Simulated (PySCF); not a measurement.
## C₄H₉N: excited-state calculation

- system: C₄H₉N, SMILES C=CN(C)C
- method: TDDFT PBE0/def2-SVPD, vertical, gas phase, core orbitals frozen in the response (PySCF 2.14.0)

The geometry comes from this level: GFN2-xTB.

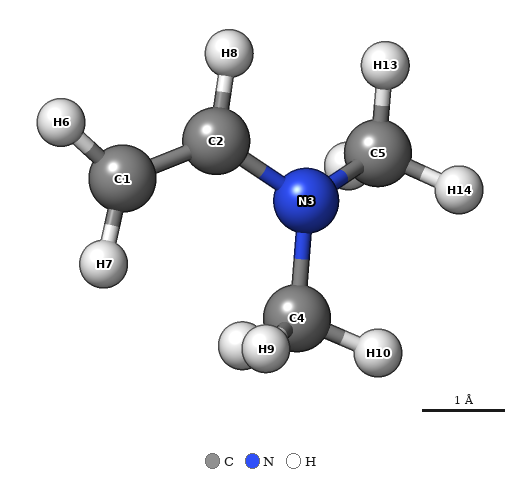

Fig. 1: The structure as given in the input (ball-and-stick view, seen at a tilt; atoms are numbered from 1 in the order of the input).

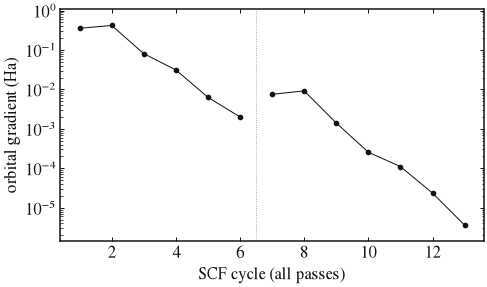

Fig. 2: Convergence of the self-consistent field: orbital gradient against the SCF cycle. The dotted line marks the change from a coarse to the final integration grid. The first 6 cycles use a coarse grid, the final grid takes over at cycle 7, and the field converges after 13 cycles in all.

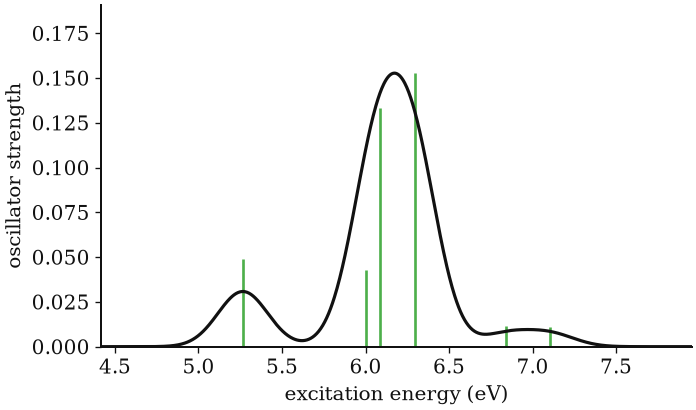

Fig. 3: Computed excitations as sticks (degenerate states added up, dark ones marked on the axis), with a Gaussian envelope of 0.35 eV full width at half maximum, scaled to the tallest. Of the 6 states the lowest lies at 5.27 eV (f = 0.049); the strongest line is at 6.30 eV, or 197 nm (f = 0.153).

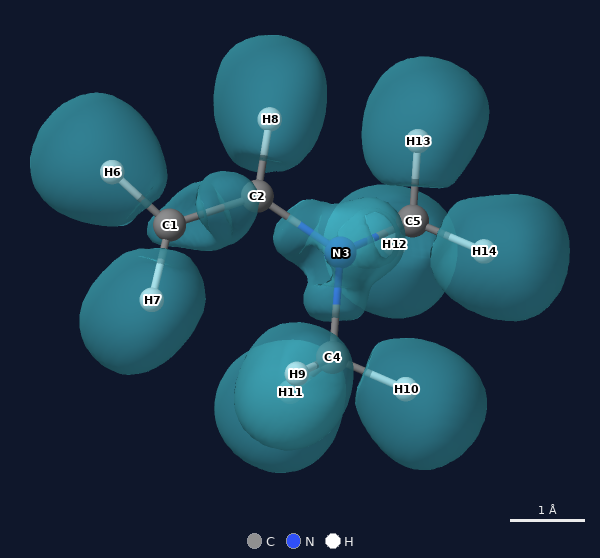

Fig. 4: Isosurface of the electron localisation function at 0.75 (cyan), seen at an oblique angle. Only the valence region is drawn (cores and ρ < 0.01 e/Å³ removed). Along the contacts the grid gives the following. C–C (1.33 Å): the ELF peaks at about 0.95 between the atoms; a multiple bond by its length, whose ELF region spreads away from the axis. C–N (1.38 Å): the ELF peaks at about 0.95 between the atoms, which marks localised, shared-pair bonding.

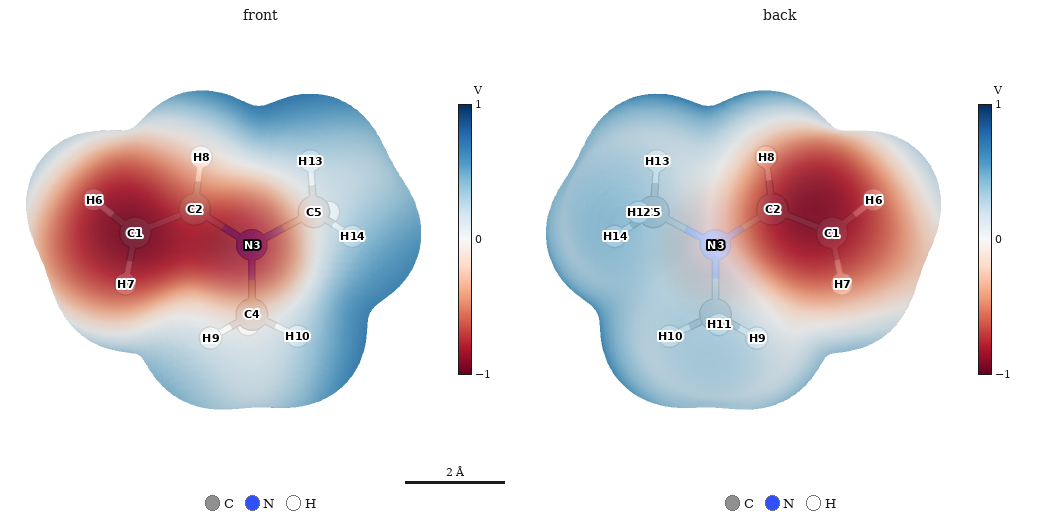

Fig. 5: The molecular electrostatic potential painted on the density surface at 0.001 e/bohr³, seen face on and from behind; the colour scale runs from red (negative) to blue (positive).

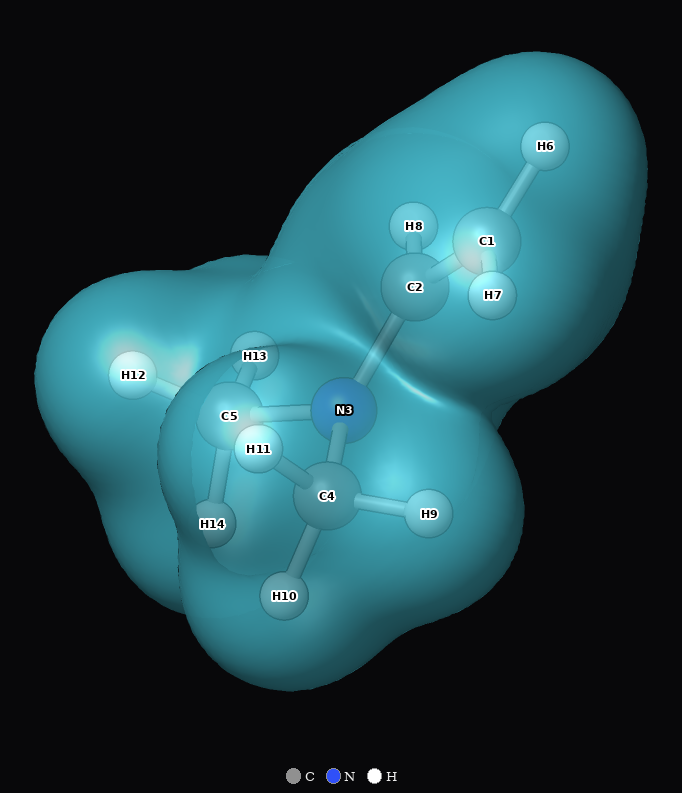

Fig. 6: Isosurface of the total electron density at 0.05 e/Å³ (cyan), seen at an oblique angle. At this value the surface is in one piece. On the grid the lowest density along these lines, outside the cores, is 2.3 e/Å³ (C–C, 1.33 Å), 2.1 e/Å³ (C–N, 1.38 Å), 1.9 e/Å³ (C–H, 1.07 Å) and 1.8 e/Å³ (C–N, 1.44 Å).

The input that produced these results follows, with the program's output.

### The input
```
{"job": {"kind": "uv", "xc": "PBE0", "basis": "def2-SVPD", "nstates": 6, "ntriplets": 2}, "charge": 0, "multiplicity": 1}
C      2.069735    -0.259243     0.049517
C      0.851497    -0.670913     0.389049
N     -0.329006     0.032686     0.298790
C     -0.326973     1.298204    -0.391254
C     -1.552292    -0.720947     0.176851
H      2.923009    -0.880681     0.248457
H      2.269092     0.689263    -0.413851
H      0.726056    -1.645616     0.843965
H      0.457645     1.931022     0.020732
H     -1.286808     1.788938    -0.232790
H     -0.162633     1.189974    -1.471894
H     -1.756187    -1.025196    -0.859591
H     -1.495334    -1.615900     0.794300
H     -2.388480    -0.112065     0.525553
```

The first line tells a small driver script what to run in PySCF; the rest is the geometry in Å.

Launched with:
```bash
OMP_NUM_THREADS=1 python <driver script> task.json out
```

### What the program printed
```
coarse grid: 10992 points
cycle   1  E = -212.0962345680  dE =  4.578e-01  |g| = 3.542e-01  |ddm| = 5.366e+00
cycle   2  E = -212.0844769112  dE =  1.176e-02  |g| = 4.176e-01  |ddm| = 1.389e+00
cycle   3  E = -212.1309581435  dE = -4.648e-02  |g| = 8.054e-02  |ddm| = 7.360e-01
cycle   4  E = -212.1324343255  dE = -1.476e-03  |g| = 3.111e-02  |ddm| = 1.508e-01
cycle   5  E = -212.1326684419  dE = -2.341e-04  |g| = 6.300e-03  |ddm| = 4.449e-02
cycle   6  E = -212.1326766316  dE = -8.190e-06  |g| = 1.997e-03  |ddm| = 1.022e-02
final grid: 104176 points
cycle   7  E = -212.1603663238  dE = -3.726e-05  |g| = 7.514e-03  |ddm| = 1.438e-01
cycle   8  E = -212.1603601244  dE =  6.199e-06  |g| = 9.160e-03  |ddm| = 2.549e-02
cycle   9  E = -212.1603806291  dE = -2.050e-05  |g| = 1.404e-03  |ddm| = 1.257e-02
cycle  10  E = -212.1603810673  dE = -4.382e-07  |g| = 2.547e-04  |ddm| = 1.956e-03
cycle  11  E = -212.1603810807  dE = -1.336e-08  |g| = 1.105e-04  |ddm| = 5.803e-04
cycle  12  E = -212.1603810837  dE = -3.016e-09  |g| = 2.343e-05  |ddm| = 1.873e-04
cycle  13  E = -212.1603810839  dE = -1.410e-10  |g| = 3.614e-06  |ddm| = 5.044e-05
converged SCF energy = -212.1603810839

Static polarisability (au): isotropic 61.753, principal 47.932 58.694 78.634

Singlet excitations
state   eV       nm        f      main configurations
  1   5.2656    235.5   0.04918   H->L 0.92
  2   6.0018    206.6   0.04273   H->L+2 0.69, H->L+1 0.19
  3   6.0888    203.6   0.13321   H->L+1 0.42, H->L+2 0.29, H->L+3 0.22
  4   6.2961    196.9   0.15275   H->L+3 0.69, H->L+1 0.29
  5   6.8438    181.2   0.01134   H->L+4 0.95
  6   7.1061    174.5   0.01121   H->L+5 0.94

Triplet excitations (Tamm-Dancoff, eV): 4.0213 5.2217
```

### Results in brief

| quantity | value |
| --- | --- |
| outcome | converged |
| total energy | −212.160381 hartree |
| HOMO | −5.66 eV |
| LUMO | 0.66 eV |
| dipole moment | 1.55 D |
| mean polarisability | 61.75 a.u. |
| lowest singlet excitation | 5.27 eV |
| hardware | 1 CPU thread, shared host |
| wall time | 14 s |
| peak memory | 0.73 GiB |

Hardware used: one thread of Intel Xeon 6975P-C. The machine was shared with other jobs.
